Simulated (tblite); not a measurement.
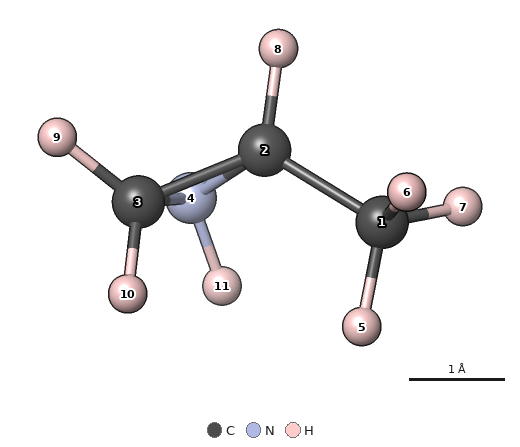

**Figure 1.** The starting structure (ball-and-stick view, seen at a tilt; atoms are numbered from 1 in the order of the input). Bond lengths as drawn: C–C 1.45 to 1.53 Å, C–H 1.08 to 1.12 Å, C–N 1.42 to 1.45 Å and H–N 1.03 Å.

# Geometry relaxation of C3H7N (charge +1)

System: C3H7N, charge +1, multiplicity 2.
Method: GFN2-xTB geometry optimisation, gas phase (tblite 0.8.0).

## The program's output
```
step      E/eV     max force
  0    -336.30438    2.747
  1    -336.53168    1.861
  2    -336.60796    0.853
  3    -336.63999    0.587
  4    -336.66466    0.393
  5    -336.67963    0.314
  6    -336.69004    0.281
  7    -336.69913    0.269
  8    -336.70838    0.287
  9    -336.71554    0.200
 10    -336.71960    0.220
 11    -336.72216    0.214
 12    -336.72467    0.181
 13    -336.72775    0.180
 14    -336.73096    0.209
 15    -336.73342    0.174
 16    -336.73490    0.101
 17    -336.73588    0.083
 18    -336.73677    0.080
 19    -336.73750    0.087
 20    -336.73794    0.057
 21    -336.73816    0.038
 22    -336.73829    0.028
 23    -336.73837    0.024
 24    -336.73845    0.024
 25    -336.73851    0.021
 26    -336.73855    0.019
 27    -336.73859    0.017
 28    -336.73863    0.016
 29    -336.73868    0.023
 30    -336.73875    0.024
 31    -336.73883    0.027
 32    -336.73890    0.023
 33    -336.73895    0.016
 34    -336.73899    0.015
 35    -336.73902    0.016
 36    -336.73907    0.022
 37    -336.73910    0.020
 38    -336.73913    0.015
 39    -336.73916    0.014
 40    -336.73919    0.015
 41    -336.73922    0.015
 42    -336.73925    0.016
 43    -336.73928    0.017
 44    -336.73932    0.018
 45    -336.73939    0.025
 46    -336.73949    0.031
 47    -336.73962    0.037
 48    -336.73976    0.042
 49    -336.73988    0.035
 50    -336.73999    0.030
 51    -336.74005    0.029
 52    -336.74010    0.025
 53    -336.74016    0.024
 54    -336.74023    0.029
 55    -336.74029    0.023
 56    -336.74032    0.010
```

## Trajectory as extended XYZ (Å, eV, eV/Å), 20 of the 57 frames kept, from step=0 to step=56
```
11
Properties=species:S:1:pos:R:3:forces:R:3 step=0 energy=-336.30438
C     1.3175    0.1316    0.0401   -1.5830   0.5180   0.3980
C    -0.0256   -0.4509   -0.3907    2.1960  -1.3670   0.2750
C    -1.2450    0.3225   -0.2790   -2.3560   0.7920  -0.0670
N    -1.0281   -0.7684    0.6057    1.6140   2.2210  -0.0840
H     1.1562    0.9079    0.8285    0.1650  -0.5900  -0.4360
H     1.8024    0.6044   -0.8185    0.0460  -0.3000  -0.0320
H     1.9747   -0.6257    0.4459    0.3860  -0.1690   0.0090
H     0.0689   -1.1994   -1.1624   -0.0980  -0.0520  -0.4260
H    -2.0580    0.1767   -1.0123    0.5270   0.1170   0.0810
H    -1.1921    1.3531    0.1039   -0.3690  -0.3650   0.0430
H    -0.7460   -0.4408    1.5352   -0.5280  -0.8040   0.2390
11
Properties=species:S:1:pos:R:3:forces:R:3 step=3 energy=-336.63999
C     1.2927    0.1360    0.0473    0.2690  -0.1190  -0.0330
C     0.0189   -0.4852   -0.3781   -0.1010   0.1920  -0.2210
C    -1.2942    0.3388   -0.2747    0.2630   0.0560  -0.1820
N    -0.9640   -0.6841    0.5995    0.0040  -0.0370   0.2600
H     1.1573    0.8913    0.8201   -0.0730  -0.0440   0.0400
H     1.7993    0.5858   -0.8120    0.0140  -0.1220  -0.0310
H     1.9831   -0.6193    0.4392    0.1470   0.0450  -0.0410
H     0.0645   -1.2052   -1.1876   -0.0790   0.0330  -0.1200
H    -2.0494    0.1768   -1.0281    0.0220  -0.0800  -0.2390
H    -1.2173    1.3489    0.1075   -0.3940   0.2520   0.0130
H    -0.7661   -0.4726    1.5636   -0.0730  -0.1760   0.5550
11
Properties=species:S:1:pos:R:3:forces:R:3 step=6 energy=-336.69004
C     1.3079    0.1266    0.0452    0.0050   0.0000  -0.0450
C     0.0194   -0.4738   -0.3880    0.0120   0.0810   0.1730
C    -1.2822    0.3496   -0.2848   -0.0410   0.0250   0.1370
N    -0.9438   -0.6557    0.6223   -0.1450  -0.0090  -0.1200
H     1.1515    0.8798    0.8195    0.0550  -0.0560  -0.0580
H     1.8036    0.5695   -0.8174    0.1100   0.0320  -0.1090
H     2.0053   -0.6168    0.4343    0.1120  -0.0800   0.0050
H     0.0536   -1.2006   -1.2040   -0.0800   0.1520   0.1710
H    -2.0379    0.1677   -1.0526    0.2330  -0.0600   0.1450
H    -1.2700    1.3690    0.1045   -0.1990  -0.0080  -0.1550
H    -0.7827   -0.5041    1.6174   -0.0610  -0.0780  -0.1440
11
Properties=species:S:1:pos:R:3:forces:R:3 step=9 energy=-336.71554
C     1.3250    0.1201    0.0374    0.0920   0.0070   0.0070
C     0.0206   -0.4555   -0.3724    0.1080  -0.1150   0.0870
C    -1.2785    0.3607   -0.2732   -0.1750   0.0510   0.0520
N    -0.9541   -0.6485    0.6264    0.0710  -0.0200   0.0250
H     1.1587    0.8672    0.8124    0.1930   0.0510   0.0080
H     1.8205    0.5629   -0.8337   -0.0220  -0.0570   0.0720
H     2.0313   -0.6244    0.4299   -0.0950   0.0560  -0.0910
H     0.0353   -1.1756   -1.1892   -0.0320   0.0480   0.0290
H    -2.0024    0.1513   -1.0519   -0.0320  -0.0890  -0.0990
H    -1.3296    1.3852    0.0834   -0.0220   0.0710   0.0530
H    -0.8021   -0.5325    1.6274   -0.0860  -0.0030  -0.1430
11
Properties=species:S:1:pos:R:3:forces:R:3 step=12 energy=-336.72467
C     1.3360    0.1199    0.0364   -0.0500   0.0300   0.0340
C     0.0278   -0.4542   -0.3571   -0.0810   0.1070  -0.0460
C    -1.2913    0.3661   -0.2645    0.0390  -0.0610  -0.0670
N    -0.9537   -0.6461    0.6254   -0.0720  -0.0100  -0.0110
H     1.1847    0.8687    0.8111    0.1600   0.0720   0.0450
H     1.8265    0.5552   -0.8359    0.0060  -0.0020  -0.0370
H     2.0360   -0.6259    0.4203    0.0320  -0.0740   0.0000
H     0.0250   -1.1616   -1.1823    0.0220   0.0000  -0.0380
H    -1.9906    0.1353   -1.0621   -0.0140  -0.0220  -0.0430
H    -1.3570    1.3969    0.0814   -0.0120  -0.0850   0.0580
H    -0.8186   -0.5432    1.6237   -0.0300   0.0450   0.1050
11
Properties=species:S:1:pos:R:3:forces:R:3 step=15 energy=-336.73342
C     1.3424    0.1247    0.0412    0.0090  -0.0070  -0.0210
C     0.0253   -0.4404   -0.3487   -0.0120   0.0690   0.0120
C    -1.3042    0.3631   -0.2671    0.0350  -0.0360  -0.0170
N    -0.9631   -0.6482    0.6259   -0.0030   0.0620   0.0030
H     1.2426    0.8841    0.8178   -0.0030  -0.0570  -0.0210
H     1.8306    0.5463   -0.8403   -0.0130   0.0050  -0.0320
H     2.0385   -0.6369    0.4079   -0.0270  -0.0380   0.0040
H     0.0205   -1.1462   -1.1796    0.0750   0.0550   0.0370
H    -1.9846    0.1158   -1.0802    0.0170   0.0720   0.0630
H    -1.3816    1.3916    0.0914   -0.0500  -0.1630  -0.0330
H    -0.8417   -0.5430    1.6281   -0.0300   0.0380   0.0060
11
Properties=species:S:1:pos:R:3:forces:R:3 step=18 energy=-336.73677
C     1.3478    0.1251    0.0399    0.0350  -0.0010  -0.0140
C     0.0252   -0.4288   -0.3438    0.0510  -0.0400   0.0240
C    -1.3053    0.3595   -0.2699   -0.0260   0.0030   0.0070
N    -0.9650   -0.6443    0.6285    0.0580  -0.0430   0.0130
H     1.2630    0.8828    0.8181   -0.0190  -0.0230   0.0040
H     1.8317    0.5427   -0.8462   -0.0020   0.0010  -0.0100
H     2.0375   -0.6451    0.4030   -0.0370  -0.0160  -0.0160
H     0.0265   -1.1336   -1.1743    0.0570   0.0060   0.0120
H    -1.9809    0.1149   -1.0828   -0.0560   0.0090  -0.0310
H    -1.4006    1.3783    0.0919   -0.0380   0.0660   0.0240
H    -0.8550   -0.5403    1.6322   -0.0230   0.0390  -0.0120
11
Properties=species:S:1:pos:R:3:forces:R:3 step=21 energy=-336.73816
C     1.3529    0.1257    0.0383   -0.0040   0.0020   0.0070
C     0.0292   -0.4259   -0.3390   -0.0150   0.0080  -0.0180
C    -1.3090    0.3571   -0.2703   -0.0080   0.0040   0.0110
N    -0.9613   -0.6453    0.6293   -0.0240   0.0020  -0.0130
H     1.2728    0.8802    0.8192   -0.0050   0.0020   0.0150
H     1.8322    0.5413   -0.8504    0.0190   0.0080  -0.0030
H     2.0335   -0.6520    0.3988    0.0210  -0.0200  -0.0070
H     0.0362   -1.1274   -1.1709    0.0210  -0.0280  -0.0150
H    -1.9844    0.1155   -1.0864    0.0000  -0.0120   0.0090
H    -1.4135    1.3756    0.0949   -0.0160   0.0140   0.0090
H    -0.8639   -0.5338    1.6331    0.0100   0.0200   0.0050
11
Properties=species:S:1:pos:R:3:forces:R:3 step=24 energy=-336.73845
C     1.3531    0.1257    0.0386   -0.0060  -0.0090  -0.0010
C     0.0286   -0.4258   -0.3407    0.0000   0.0000  -0.0040
C    -1.3103    0.3574   -0.2696    0.0010   0.0070  -0.0070
N    -0.9624   -0.6456    0.6285    0.0060   0.0170   0.0040
H     1.2719    0.8795    0.8207    0.0030  -0.0140  -0.0010
H     1.8338    0.5423   -0.8502    0.0020  -0.0010   0.0240
H     2.0340   -0.6543    0.3973   -0.0040   0.0100  -0.0140
H     0.0406   -1.1299   -1.1717   -0.0050   0.0040   0.0090
H    -1.9861    0.1150   -1.0853    0.0030  -0.0060   0.0080
H    -1.4154    1.3765    0.0965   -0.0100  -0.0130  -0.0030
H    -0.8631   -0.5297    1.6323    0.0100   0.0060  -0.0140
11
Properties=species:S:1:pos:R:3:forces:R:3 step=27 energy=-336.73859
C     1.3531    0.1247    0.0387    0.0030   0.0030   0.0030
C     0.0284   -0.4247   -0.3414    0.0050   0.0010   0.0060
C    -1.3110    0.3584   -0.2700    0.0040  -0.0060  -0.0070
N    -0.9623   -0.6434    0.6284    0.0070  -0.0090  -0.0020
H     1.2734    0.8771    0.8218    0.0010  -0.0060   0.0100
H     1.8356    0.5424   -0.8480   -0.0010   0.0100   0.0010
H     2.0347   -0.6554    0.3942   -0.0040  -0.0070  -0.0020
H     0.0422   -1.1301   -1.1710   -0.0160   0.0040   0.0020
H    -1.9860    0.1131   -1.0847   -0.0100  -0.0050  -0.0100
H    -1.4207    1.3762    0.0969    0.0000   0.0070  -0.0060
H    -0.8626   -0.5271    1.6316    0.0120   0.0080   0.0060
11
Properties=species:S:1:pos:R:3:forces:R:3 step=29 energy=-336.73868
C     1.3530    0.1245    0.0391    0.0080   0.0060   0.0030
C     0.0287   -0.4241   -0.3415   -0.0020   0.0050   0.0000
C    -1.3112    0.3584   -0.2711   -0.0080  -0.0090   0.0050
N    -0.9616   -0.6428    0.6282   -0.0050   0.0000   0.0000
H     1.2745    0.8751    0.8236   -0.0030   0.0000   0.0180
H     1.8363    0.5436   -0.8459    0.0010   0.0170  -0.0150
H     2.0343   -0.6565    0.3919    0.0050  -0.0200   0.0060
H     0.0414   -1.1300   -1.1703   -0.0100  -0.0020  -0.0090
H    -1.9871    0.1115   -1.0850    0.0010   0.0000  -0.0040
H    -1.4229    1.3759    0.0966    0.0050  -0.0020  -0.0140
H    -0.8606   -0.5244    1.6309    0.0090   0.0060   0.0110
11
Properties=species:S:1:pos:R:3:forces:R:3 step=32 energy=-336.73890
C     1.3538    0.1242    0.0403    0.0000  -0.0050  -0.0030
C     0.0291   -0.4228   -0.3424   -0.0060  -0.0030  -0.0060
C    -1.3127    0.3573   -0.2732   -0.0170  -0.0010   0.0150
N    -0.9600   -0.6413    0.6284   -0.0020   0.0130   0.0130
H     1.2751    0.8691    0.8308    0.0030  -0.0070   0.0040
H     1.8380    0.5497   -0.8418   -0.0090   0.0080  -0.0010
H     2.0336   -0.6616    0.3872    0.0010  -0.0010   0.0000
H     0.0382   -1.1303   -1.1701    0.0110   0.0050  -0.0110
H    -1.9900    0.1077   -1.0859    0.0160  -0.0020   0.0070
H    -1.4270    1.3753    0.0931    0.0090  -0.0060  -0.0170
H    -0.8533   -0.5162    1.6301   -0.0060   0.0000   0.0000
11
Properties=species:S:1:pos:R:3:forces:R:3 step=35 energy=-336.73902
C     1.3545    0.1235    0.0404   -0.0100  -0.0020   0.0010
C     0.0288   -0.4222   -0.3427   -0.0010  -0.0030   0.0080
C    -1.3148    0.3567   -0.2725    0.0140   0.0020  -0.0060
N    -0.9593   -0.6392    0.6298    0.0000  -0.0100  -0.0020
H     1.2763    0.8651    0.8343    0.0050  -0.0080  -0.0030
H     1.8378    0.5531   -0.8406   -0.0110   0.0000   0.0070
H     2.0338   -0.6642    0.3847   -0.0030   0.0070  -0.0110
H     0.0378   -1.1292   -1.1712    0.0080   0.0070   0.0010
H    -1.9890    0.1052   -1.0863   -0.0030  -0.0100  -0.0010
H    -1.4295    1.3754    0.0893    0.0050   0.0150  -0.0010
H    -0.8515   -0.5131    1.6311   -0.0040   0.0030   0.0070
11
Properties=species:S:1:pos:R:3:forces:R:3 step=38 energy=-336.73913
C     1.3535    0.1227    0.0409    0.0050   0.0040   0.0060
C     0.0282   -0.4223   -0.3423    0.0030   0.0000   0.0060
C    -1.3154    0.3563   -0.2727    0.0080   0.0030  -0.0080
N    -0.9592   -0.6385    0.6311   -0.0060   0.0050  -0.0040
H     1.2786    0.8600    0.8383   -0.0070   0.0040   0.0100
H     1.8356    0.5573   -0.8377   -0.0070   0.0000  -0.0080
H     2.0332   -0.6663    0.3800    0.0090  -0.0060  -0.0100
H     0.0388   -1.1274   -1.1721    0.0000  -0.0040   0.0050
H    -1.9888    0.1011   -1.0863   -0.0040  -0.0020   0.0030
H    -1.4300    1.3766    0.0854    0.0040  -0.0010   0.0010
H    -0.8495   -0.5084    1.6319   -0.0050  -0.0030  -0.0010
11
Properties=species:S:1:pos:R:3:forces:R:3 step=41 energy=-336.73922
C     1.3532    0.1225    0.0423    0.0060  -0.0030  -0.0010
C     0.0283   -0.4228   -0.3412    0.0010   0.0010  -0.0070
C    -1.3143    0.3566   -0.2744   -0.0140   0.0000   0.0050
N    -0.9600   -0.6374    0.6315    0.0050   0.0100   0.0050
H     1.2785    0.8567    0.8429    0.0010  -0.0030   0.0040
H     1.8321    0.5607   -0.8366   -0.0050   0.0040   0.0010
H     2.0342   -0.6684    0.3748    0.0100   0.0040  -0.0040
H     0.0397   -1.1270   -1.1718   -0.0010  -0.0110   0.0090
H    -1.9895    0.0978   -1.0855    0.0040   0.0100   0.0000
H    -1.4286    1.3777    0.0824    0.0030  -0.0090  -0.0050
H    -0.8487   -0.5054    1.6322   -0.0100  -0.0050  -0.0080
11
Properties=species:S:1:pos:R:3:forces:R:3 step=44 energy=-336.73932
C     1.3540    0.1220    0.0436   -0.0070  -0.0010  -0.0070
C     0.0286   -0.4226   -0.3401   -0.0050   0.0010   0.0020
C    -1.3146    0.3571   -0.2752    0.0070  -0.0060  -0.0010
N    -0.9601   -0.6345    0.6324   -0.0010  -0.0170  -0.0040
H     1.2794    0.8523    0.8480    0.0120  -0.0120  -0.0070
H     1.8276    0.5646   -0.8362    0.0040   0.0130   0.0070
H     2.0377   -0.6700    0.3680    0.0040   0.0110   0.0000
H     0.0406   -1.1278   -1.1698   -0.0030  -0.0130   0.0100
H    -1.9891    0.0954   -1.0855   -0.0050   0.0100  -0.0110
H    -1.4283    1.3786    0.0785   -0.0020   0.0100   0.0020
H    -0.8511   -0.5040    1.6329   -0.0040   0.0030   0.0100
11
Properties=species:S:1:pos:R:3:forces:R:3 step=47 energy=-336.73962
C     1.3546    0.1202    0.0457   -0.0040   0.0090  -0.0100
C     0.0283   -0.4229   -0.3376   -0.0010  -0.0290   0.0230
C    -1.3152    0.3567   -0.2787    0.0290   0.0000  -0.0140
N    -0.9609   -0.6301    0.6347   -0.0290  -0.0070  -0.0010
H     1.2852    0.8352    0.8638    0.0070  -0.0030  -0.0040
H     1.8148    0.5822   -0.8309    0.0150   0.0220  -0.0030
H     2.0486   -0.6722    0.3462   -0.0120   0.0040  -0.0040
H     0.0417   -1.1352   -1.1608   -0.0040  -0.0090  -0.0080
H    -1.9902    0.0913   -1.0875    0.0030   0.0070  -0.0080
H    -1.4254    1.3816    0.0666   -0.0090   0.0020   0.0120
H    -0.8566   -0.4958    1.6349    0.0050   0.0050   0.0170
11
Properties=species:S:1:pos:R:3:forces:R:3 step=50 energy=-336.73999
C     1.3542    0.1189    0.0471    0.0060   0.0010   0.0000
C     0.0278   -0.4279   -0.3322    0.0080  -0.0180   0.0020
C    -1.3127    0.3562   -0.2848   -0.0070   0.0040   0.0070
N    -0.9655   -0.6254    0.6381   -0.0010   0.0190   0.0130
H     1.2926    0.8128    0.8832   -0.0110   0.0090   0.0000
H     1.7998    0.6082   -0.8233   -0.0040   0.0040   0.0000
H     2.0602   -0.6734    0.3179   -0.0100  -0.0060  -0.0110
H     0.0426   -1.1470   -1.1499   -0.0040  -0.0030  -0.0060
H    -1.9912    0.0880   -1.0906    0.0300   0.0050  -0.0020
H    -1.4208    1.3845    0.0530   -0.0030  -0.0190   0.0080
H    -0.8623   -0.4839    1.6382   -0.0040   0.0030  -0.0100
11
Properties=species:S:1:pos:R:3:forces:R:3 step=53 energy=-336.74016
C     1.3548    0.1185    0.0472   -0.0070  -0.0030   0.0040
C     0.0284   -0.4310   -0.3292   -0.0030   0.0180  -0.0060
C    -1.3117    0.3564   -0.2858    0.0050  -0.0050   0.0060
N    -0.9672   -0.6218    0.6403    0.0120  -0.0200  -0.0070
H     1.2951    0.8059    0.8891   -0.0080   0.0010  -0.0060
H     1.7943    0.6172   -0.8214   -0.0120  -0.0040   0.0050
H     2.0637   -0.6746    0.3064    0.0010  -0.0040  -0.0050
H     0.0423   -1.1508   -1.1466   -0.0050  -0.0010   0.0100
H    -1.9869    0.0870   -1.0932    0.0130  -0.0020  -0.0140
H    -1.4216    1.3845    0.0497    0.0020   0.0080   0.0100
H    -0.8663   -0.4802    1.6402    0.0000   0.0130   0.0050
11
Properties=species:S:1:pos:R:3:forces:R:3 step=56 energy=-336.74032
C     1.3541    0.1176    0.0481   -0.0020   0.0000  -0.0010
C     0.0287   -0.4330   -0.3272   -0.0030   0.0030   0.0040
C    -1.3101    0.3559   -0.2865    0.0030  -0.0010  -0.0040
N    -0.9679   -0.6207    0.6421   -0.0060  -0.0060  -0.0050
H     1.2956    0.7980    0.8957    0.0010  -0.0080   0.0010
H     1.7854    0.6281   -0.8178   -0.0030  -0.0040  -0.0040
H     2.0676   -0.6761    0.2920    0.0040   0.0060   0.0040
H     0.0411   -1.1567   -1.1410    0.0010   0.0020   0.0020
H    -1.9805    0.0862   -1.0976   -0.0020  -0.0020  -0.0080
H    -1.4196    1.3847    0.0472    0.0000   0.0040   0.0060
H    -0.8697   -0.4730    1.6415    0.0080   0.0040   0.0030
```

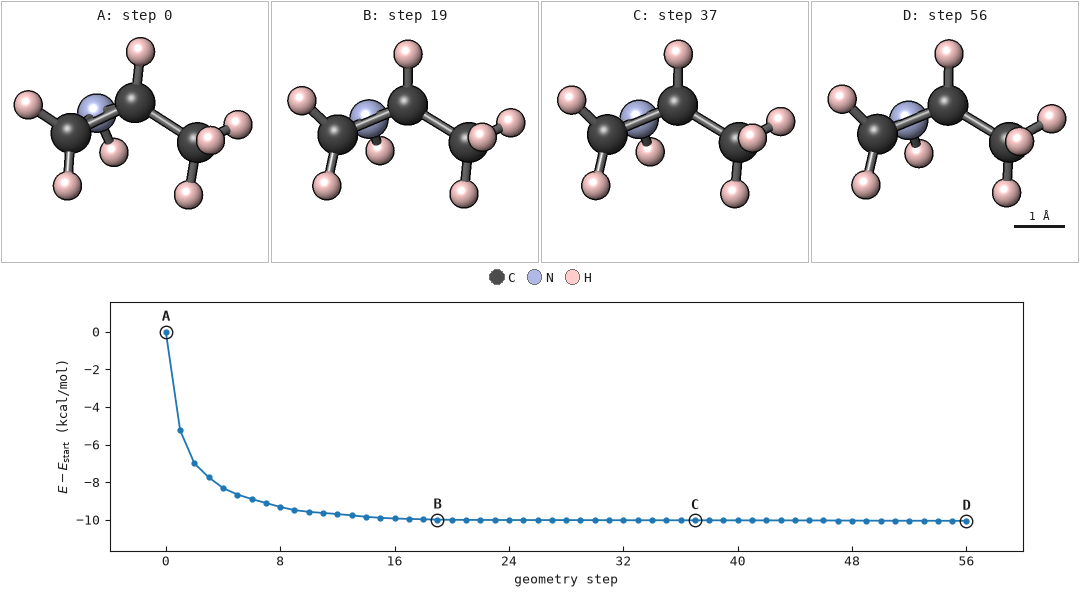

**Figure 2.** Frames of the relaxation (ball-and-stick view, seen at a tilt) above the curves, on which the letters mark them (steps are counted from 0).

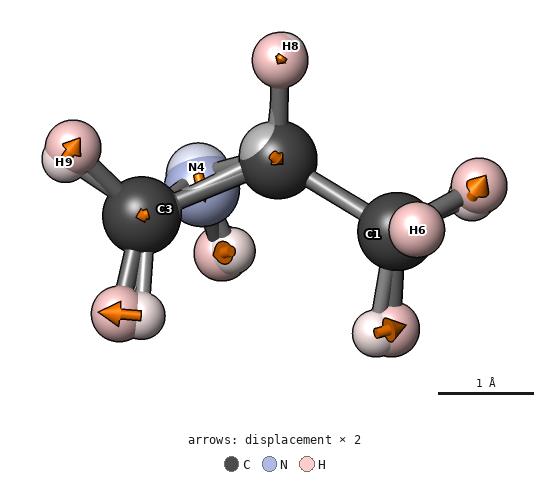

**Figure 3.** Start (faint) and end (solid) with the displacements as orange arrows, magnified 2 times (ball-and-stick view, seen at a tilt). The two geometries are laid on each other by the best rigid fit. The energy falls by 10.1 kcal/mol in 56 geometry steps. Largest force component: 2.4 eV/Å at the start, 0.008 eV/Å at the end. The largest move after the best rigid fit is that of H10, 0.24 Å. Largest moves by element: H 0.24 Å, N 0.16 Å, C 0.09 Å. Among the contacts that change: C2–C3 1.448 → 1.554 Å, C2–N4 1.449 → 1.403 Å, C1–C2 1.526 → 1.483 Å, C3–N4 1.421 → 1.390 Å. Among the angles that change: C2–N4–H11 111.3° → 126.3°, C3–N4–H11 111.2° → 125.4°, C3–C2–H8 119.9° → 111.5°. (Atoms are counted from 1 in the order of the input.)

This output came from the following input.

## The input
```
{"job": {"kind": "relax", "xc": "GFN2-xTB", "basis": "xTB"}, "charge": 1, "multiplicity": 2}
C      1.317500     0.131600     0.040100
C     -0.025600    -0.450900    -0.390700
C     -1.245000     0.322500    -0.279000
N     -1.028100    -0.768400     0.605700
H      1.156200     0.907900     0.828500
H      1.802400     0.604400    -0.818500
H      1.974700    -0.625700     0.445900
H      0.068900    -1.199400    -1.162400
H     -2.058000     0.176700    -1.012300
H     -1.192100     1.353100     0.103900
H     -0.746000    -0.440800     1.535200
```

The first line tells a small driver script what to run in tblite; the rest is the geometry in Å.

Run as:
```bash
OMP_NUM_THREADS=1 python <driver script> task.json out
```

## Results in brief

| quantity | value |
| --- | --- |
| outcome | converged |
| total energy | −336.7403 eV |
| hardware | 1 CPU thread, shared host |
| peak memory | 0.37 GiB |

Cost: the GFN2-xTB geometry optimisation behind this (11 atoms in its input) took 0.2 s (wall time) on one thread of Arm Neoverse V1. The machine was shared with other jobs.
